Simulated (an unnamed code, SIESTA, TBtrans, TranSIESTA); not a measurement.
# 5 layers of CaO(001) between Ta(100) leads (relaxed at zero bias, lead layers held): electron transport

Which level of theory is enough for the transmission of 5 layers of CaO(001) between Ta(100) leads (relaxed at zero bias, lead layers held)? The current runs along the third cell vector; the first and last atoms are layers of the leads.

Calculated with SIESTA 5.4.2, the unnamed code, TranSIESTA 5.4.2 and TBtrans 5.4.2; PBE, numerical atomic orbitals (DZP), PseudoDojo norm-conserving files converted to PSML; other levels are named step by step, in the first sound run; inputs show where later runs differ.

### Step 1. Starting point

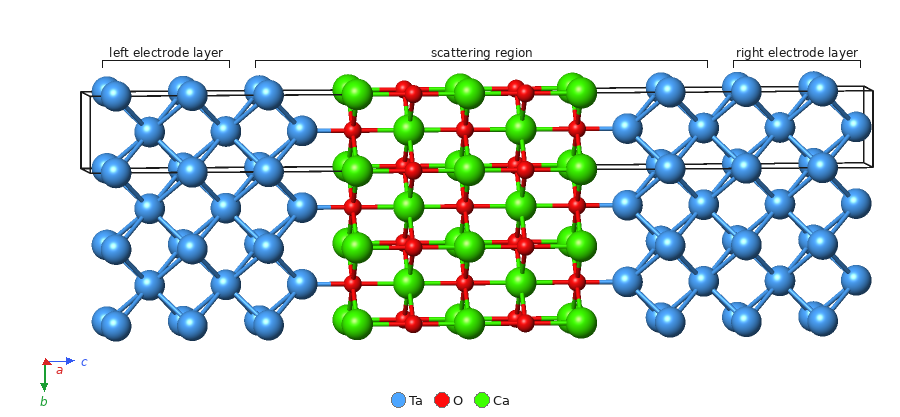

The cell as given, from the side, with the c axis across the page (tantalum blue, oxygen red, calcium green). 1×3×1 cells are drawn. Some periodic images of atoms are drawn too.

The cell holds 23 atoms: 13 Ta, 5 O and 5 Ca. Cell: a = 3.320 Å, b = 3.320 Å, c = 34.080 Å, α = 90.0°, β = 90.0°, γ = 90.0°. Regions: left electrode layer, 4 atoms (4 Ta); scattering region, 15 atoms (5 Ta, 5 O and 5 Ca); right electrode layer, 4 atoms (4 Ta). The structure's axis is c.

### Step 2. Relaxation with the leads held

The cell was put together by a script, and a conductance hangs on how the channel binds, so the channel relaxes first, in a cell of fixed length. The input lists the atoms that are held; the electrode layers are among them, since they must match the electrode run.

File RELAX.fdf:

```
SystemLabel RELAX
NumberOfAtoms 23
NumberOfSpecies 3
%block ChemicalSpeciesLabel
  1 73 Ta
  2 8 O
  3 20 Ca
%endblock ChemicalSpeciesLabel
LatticeConstant 1.0 Ang
%block LatticeVectors
  3.320000 0.000000 0.000000
  0.000000 3.320000 0.000000
  0.000000 0.000000 34.080000
%endblock LatticeVectors
AtomicCoordinatesFormat Ang
%block AtomicCoordinatesAndAtomicSpecies
  0.000000 0.000000 0.830000 1
  1.660000 1.660000 2.490000 1
  0.000000 0.000000 4.150000 1
  1.660000 1.660000 5.810000 1
  0.000000 0.000000 7.470000 1
  1.660000 1.660000 9.130000 1
  1.660000 1.660000 11.330000 2
  0.000000 0.000000 11.330000 3
  0.000000 0.000000 13.770000 2
  1.660000 1.660000 13.770000 3
  1.660000 1.660000 16.210000 2
  0.000000 0.000000 16.210000 3
  0.000000 0.000000 18.650000 2
  1.660000 1.660000 18.650000 3
  1.660000 1.660000 21.090000 2
  0.000000 0.000000 21.090000 3
  1.660000 1.660000 23.290000 1
  0.000000 0.000000 24.950000 1
  1.660000 1.660000 26.610000 1
  0.000000 0.000000 28.270000 1
  1.660000 1.660000 29.930000 1
  0.000000 0.000000 31.590000 1
  1.660000 1.660000 33.250000 1
%endblock AtomicCoordinatesAndAtomicSpecies
XC.Functional GGA
XC.Authors PBE
PAO.BasisSize DZP
PAO.EnergyShift 0.01 Ry
PAO.SplitNorm 0.15
Mesh.Cutoff 300 Ry
ElectronicTemperature 800 K
Spin non-polarized
MaxSCFIterations 100
SCF.MustConverge false
SCF.DM.Tolerance 0.0002
SCF.H.Tolerance 0.002 eV
SCF.Mixer.Method Pulay
SCF.Mixer.Weight 0.05
SCF.Mixer.History 10
WriteMullikenPop 1
%block kgrid.MonkhorstPack
  8 0 0 0.0
  0 8 0 0.0
  0 0 2 0.0
%endblock kgrid.MonkhorstPack
Diag.ParallelOverK true
MD.TypeOfRun Broyden
MD.Steps 40
MD.MaxForceTol 0.05 eV/Ang
MD.MaxDispl 0.15 Ang
Geometry.Must.Converge false
WriteForces true
WriteMDXmol true
%block Geometry.Constraints
  atom [1 -- 4]
  atom [20 -- 23]
%endblock Geometry.Constraints
```

The run is started by

```bash
$ OMP_NUM_THREADS=1 mpirun -n 4 siesta RELAX.fdf > relax.out
```

Log:

```text
[set-up: chosen lines alone; mixer, timer, moment and ruler lines and repeats of a warning are left out throughout]
                           *  WELCOME TO SIESTA  *
reinit: Reading from file RELAX.fdf
reinit: System Label: RELAX
Semicore shell(s) with  8 electrons included in the valence for Ta
Semicore shell(s) with  8 electrons included in the valence for Ca
%block PAO.Basis                 # Define Basis set
# WARNING: This information might be incomplete!
Ta                    5                    # Species label, number of l-shells
 n=5   0   1                         # n, l, Nzeta
   2.856
   1.000
 n=6   0   2                         # n, l, Nzeta
   6.776      5.012
   1.000      1.000
 n=5   1   1                         # n, l, Nzeta
   3.407
   1.000
 n=6   1   1                         # n, l, Nzeta
   6.776
   1.000
 n=5   2   2                         # n, l, Nzeta
   6.057      4.231
   1.000      1.000
O                     2                    # Species label, number of l-shells
 n=2   0   2                         # n, l, Nzeta
   3.532      2.299
   1.000      1.000
 n=2   1   2 P   1                   # n, l, Nzeta, Polarization, NzetaPol
   4.300      2.782
   1.000      1.000
Ca                    4                    # Species label, number of l-shells
 n=3   0   1                         # n, l, Nzeta
   3.189
   1.000
 n=4   0   2                         # n, l, Nzeta
   8.412      6.393
   1.000      1.000
 n=3   1   1                         # n, l, Nzeta
   3.626
   1.000
 n=4   1   1                         # n, l, Nzeta
   8.412
   1.000
%endblock PAO.Basis
siesta: System type = bulk
initatomlists: Number of atoms, orbitals, and projectors:     23   357   571
redata: Spin configuration                          = none
redata: Mesh Cutoff                                 =   300.0000 Ry
redata: Max. number of SCF Iter                     =      100
Total number of electrons:   249.000000
siesta: k-grid: Number of k-points = 77
  [ 1 -- 4 ]
  [ 20 -- 23 ]
                        Begin Broyden opt. move =      0
Attempting to read DM from file... Failed...
InitMesh: MESH = 36 x 36 x 360 = 466560
InitMesh: Mesh cutoff (required, used) =   300.000   308.395 Ry
[...]
iscf     Eharris(eV)        E_KS(eV)     FreeEng(eV)     dDmax    Ef(eV) dHmax(eV)
   scf:    1   -30404.810524   -30504.804344   -30505.036901  1.447909 -2.762458 24.115303
   scf:    2   -29294.266734   -30140.496591   -30140.837589  0.880932 -2.784698168.376679
   scf:    3   -30649.164214   -30471.314615   -30471.593832  0.503020 -2.902376 66.163696
   scf:    4   -30538.700013   -30510.585205   -30510.862587  0.084101 -3.124248 36.664965
   scf:    5   -30529.562711   -30520.885887   -30521.160434  0.083245 -3.195217 29.475302
   scf:    6   -30526.000877   -30530.656054   -30530.923915  0.180474 -3.319040 18.145596
   scf:    7   -30523.105755   -30531.825999   -30532.083593  0.135018 -3.423019 18.063320
   scf:    8   -30535.767855   -30538.109008   -30538.387346  0.087321 -3.462303  5.608470
   scf:    9   -30537.822747   -30538.488885   -30538.762620  0.042346 -3.439871  5.067326
   scf:   10   -30493.127856   -30522.695127   -30522.947597  0.119706 -3.298303 31.476036
   scf:   11   -30531.880821   -30538.684249   -30538.975173  0.135575 -3.270823  6.834270
   scf:   12   -30539.461088   -30539.138711   -30539.429652  0.029035 -3.334705  4.647478
[... 198 or more further cycles, with the geometry moves between them ...]
   scf:    5   -30547.564098   -30539.634932   -30539.868792  0.080157 -3.739238  5.573721
   scf:    6   -30539.992516   -30539.952581   -30540.186174  0.012818 -3.738604  4.253935
   scf:    7   -30540.325803   -30540.184696   -30540.418344  0.004269 -3.735062  2.160400
   scf:    8   -30540.259611   -30540.226070   -30540.459936  0.003093 -3.726472  1.611520
   scf:    9   -30540.260285   -30540.244293   -30540.478166  0.001075 -3.722694  1.241778
   scf:   10   -30540.274594   -30540.260838   -30540.494785  0.001522 -3.713688  0.889860
   scf:   11   -30540.269950   -30540.265593   -30540.499551  0.000520 -3.709818  0.743283
   scf:   12   -30540.278891   -30540.273193   -30540.507214  0.001139 -3.701801  0.466669
   scf:   13   -30540.277327   -30540.277496   -30540.511586  0.001563 -3.690043  0.051680
   scf:   14   -30540.277506   -30540.277519   -30540.511618  0.000288 -3.689872  0.011657
   scf:   15   -30540.277516   -30540.277518   -30540.511620  0.000061 -3.689815  0.003069
   scf:   16   -30540.277512   -30540.277516   -30540.511622  0.000085 -3.689746  0.001770
SCF Convergence by DM+H criterion
max |DM_out - DM_in|         :     0.0000846756
max |H_out - H_in|      (eV) :     0.0017701237
SCF cycle converged after 16 iterations
[...]
siesta: E_KS(eV) =           -30540.2775
[...]
Max    0.038274    constrained
[...]
outcoor: Relaxed atomic coordinates (Ang):
[...]
siesta: Final energy (eV):
siesta:  Band Struct. =   -6943.399116
siesta:       Kinetic =    9384.419801
siesta:       Hartree =    7483.230524
siesta:         Edftu =       0.000000
siesta:       Eso     =       0.000000
siesta:    Ext. field =       0.000000
siesta:         Exch. =   -6347.954673
siesta:         Corr. =    -464.476679
siesta:     Bulk bias =       0.000000
siesta:   Exch.-corr. =   -6812.431352
siesta:  Ion-electron =  -26093.671684
siesta:       Ion-ion =  -14501.824805
siesta:       Ekinion =       0.000000
siesta: D3 dispersion =       0.000000
siesta:         Total =  -30540.277516
siesta:         Fermi =      -3.689746
siesta: Atomic forces (eV/Ang):
siesta:      1    0.000000   -0.000000    0.000459
siesta:      2   -0.000000    0.000000    0.184911
siesta:      3   -0.000000    0.000000   -0.359010
siesta:      4    0.000000   -0.000001   -0.137180
siesta:      5   -0.000000    0.000001    0.018786
siesta:      6    0.000000    0.000000    0.022232
siesta:      7   -0.000000   -0.000000    0.021516
siesta:      8    0.000000   -0.000000   -0.002604
siesta:      9   -0.000000    0.000000    0.007360
siesta:     10    0.000000   -0.000000   -0.016814
siesta:     11    0.000001   -0.000001   -0.002231
siesta:     12   -0.000000    0.000000   -0.012689
siesta:     13    0.000000   -0.000000   -0.018624
siesta:     14   -0.000000    0.000000    0.007009
siesta:     15   -0.000000   -0.000001    0.012306
siesta:     16    0.000000   -0.000000    0.030460
siesta:     17   -0.000000    0.000000    0.028231
siesta:     18   -0.000000    0.000000    0.038274
siesta:     19    0.000000   -0.000000    0.023098
siesta:     20   -0.000000   -0.000000    0.350070
siesta:     21    0.000000    0.000000   -0.190493
siesta:     22    0.000000   -0.000000    0.009720
siesta:     23    0.000000   -0.000000   -0.006005
siesta: ----------------------------------------
siesta:    Tot    0.000002   -0.000001    0.008784
[...]
WARNING: BASIS_ENTHALPY and BASIS_HARRIS_ENTHALPY files are deprecated. They will be removed in future releases.
[...]
Mulliken Atomic Populations:
Atom #   charge [q] valence [e]  Species
     1    -0.001391   13.001391  Ta
     2    -0.000020   13.000020  Ta
     3    -0.014002   13.014002  Ta
     4     0.026452   12.973548  Ta
     5    -0.103020   13.103020  Ta
     6     0.006823   12.993177  Ta
     7    -0.893944    6.893944  O
     8     0.931324    9.068676  Ca
     9    -1.026366    7.026366  O
    10     1.072199    8.927801  Ca
    11    -1.031153    7.031153  O
    12     1.033179    8.966821  Ca
    13    -1.027970    7.027970  O
    14     1.073720    8.926280  Ca
    15    -0.895915    6.895915  O
    16     0.931895    9.068105  Ca
    17     0.003724   12.996276  Ta
    18    -0.097577   13.097577  Ta
    19     0.026933   12.973067  Ta
    20    -0.015998   13.015998  Ta
    21     0.000346   12.999654  Ta
    22    -0.001464   13.001464  Ta
    23     0.002224   12.997776  Ta
--------------------
 Total    -0.000000
[...]
Job completed
Job completed
```

It took 19 min on 4 MPI ranks of Arm Neoverse V1, shared host; peak memory 1.2 GiB.

Step by step:

| step | energy less that of the first step (eV) |
| --- | --- |
| 1 | 0.0000 |
| 2 | -0.3233 |
| 3 | -0.6477 |
| 4 | -0.6602 |
| 5 | -0.6966 |
| 6 | -0.6935 |
| 7 | -0.6567 |
| 8 | -0.7160 |
| 9 | -0.7808 |
| 10 | -0.7787 |

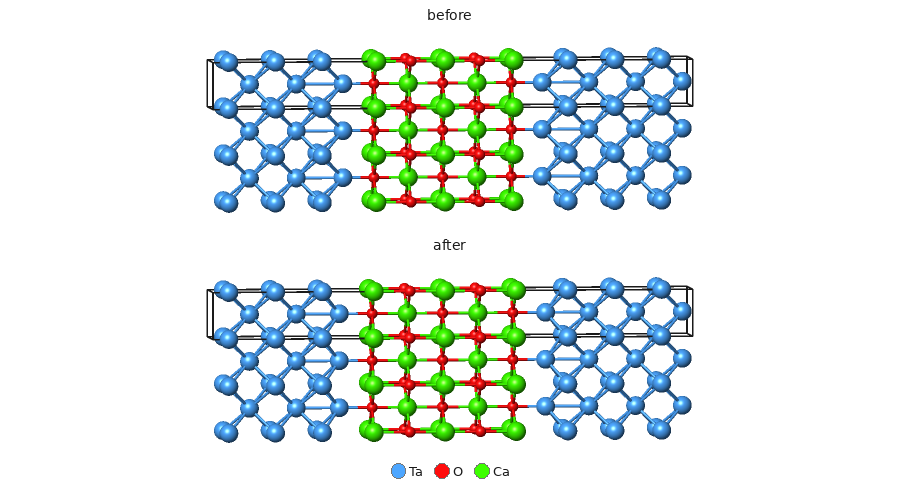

Before and after, at one scale.

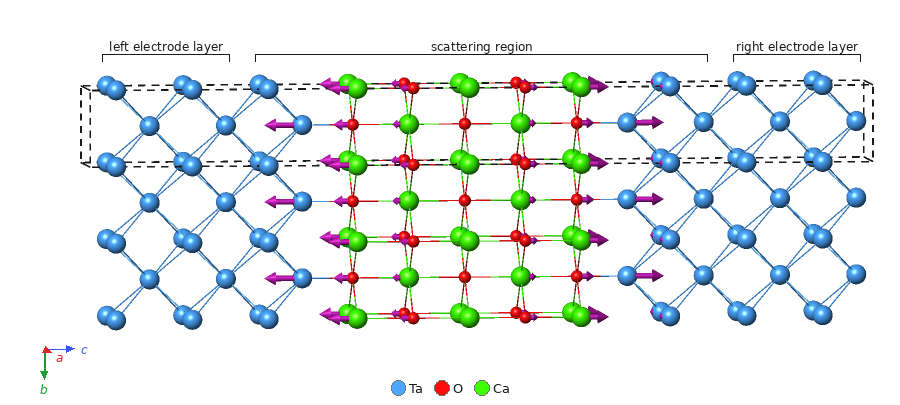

Displacements in the relaxation, exaggerated; the longest in the cell stands for 0.26 Å. 1×3×1 cells are drawn. Some periodic images of atoms are drawn too.

The atoms that moved most (Å):

| atom | dx | dy | dz | length |
| --- | --- | --- | --- | --- |
| Ta6 | 0.000 | 0.000 | -0.259 | 0.259 |
| Ta17 | 0.000 | 0.000 | 0.246 | 0.246 |
| Ca8 | 0.000 | 0.000 | -0.181 | 0.181 |
| Ca16 | 0.000 | 0.000 | 0.167 | 0.167 |
| O7 | 0.000 | 0.000 | -0.126 | 0.126 |
| O15 | 0.000 | 0.000 | 0.110 | 0.110 |
| O9 | 0.000 | 0.000 | -0.075 | 0.075 |
| Ca10 | 0.000 | 0.000 | -0.071 | 0.071 |

Final coordinates:

```cif
data_structure
_symmetry_space_group_name_H-M 'P 1'
_symmetry_Int_Tables_number 1
_cell_length_a 3.3200
_cell_length_b 3.3200
_cell_length_c 34.0800
_cell_angle_alpha 90.000
_cell_angle_beta 90.000
_cell_angle_gamma 90.000
_cell_volume 375.64
loop_
_atom_site_label
_atom_site_type_symbol
_atom_site_fract_x
_atom_site_fract_y
_atom_site_fract_z
_atom_site_occupancy
Ta1 Ta 0.00000 0.00000 0.02435 1
Ta2 Ta 0.50000 0.50000 0.07306 1
Ta3 Ta 0.00000 0.00000 0.12177 1
Ta4 Ta 0.50000 0.50000 0.17048 1
Ta5 Ta 0.00000 0.00000 0.21962 1
Ta6 Ta 0.50000 0.50000 0.26031 1
O7 O 0.50000 0.50000 0.32877 1
Ca8 Ca 0.00000 0.00000 0.32714 1
O9 O 0.00000 0.00000 0.40184 1
Ca10 Ca 0.50000 0.50000 0.40195 1
O11 O 0.50000 0.50000 0.47557 1
Ca12 Ca 0.00000 0.00000 0.47560 1
O13 O 0.00000 0.00000 0.54928 1
Ca14 Ca 0.50000 0.50000 0.54915 1
O15 O 0.50000 0.50000 0.62206 1
Ca16 Ca 0.00000 0.00000 0.62374 1
Ta17 Ta 0.50000 0.50000 0.69060 1
Ta18 Ta 0.00000 0.00000 0.73134 1
Ta19 Ta 0.50000 0.50000 0.78087 1
Ta20 Ta 0.00000 0.00000 0.82952 1
Ta21 Ta 0.50000 0.50000 0.87823 1
Ta22 Ta 0.00000 0.00000 0.92694 1
Ta23 Ta 0.50000 0.50000 0.97565 1
```

This step gave:

```yaml
free_energy: -30540.5116 eV
fermi_energy: -3.690 eV
orbitals: 357
largest_force_component_on_a_free_atom: 0.03827 eV/Å
geometry_steps: 11
```

The path lists 10 of the run's 11 geometries; the energy of the last one is missing from the table. From the first geometry to the last the energy changes by -0.782 eV.

(Part 1 of 6 ends here.)

[Logs are printed without paths, hosts, clocks, repeated set-up lines and the standing remarks that a program may print on its own settings, such as how far it seeks lower states.]

[Hosts, paths, dates, database ids (printed as entryN), source tags and the programs' standing remarks are cut or masked in the printed files.]

[The hand estimate by Mott's formula is printed only where it lies within 25 % of the full integral.]
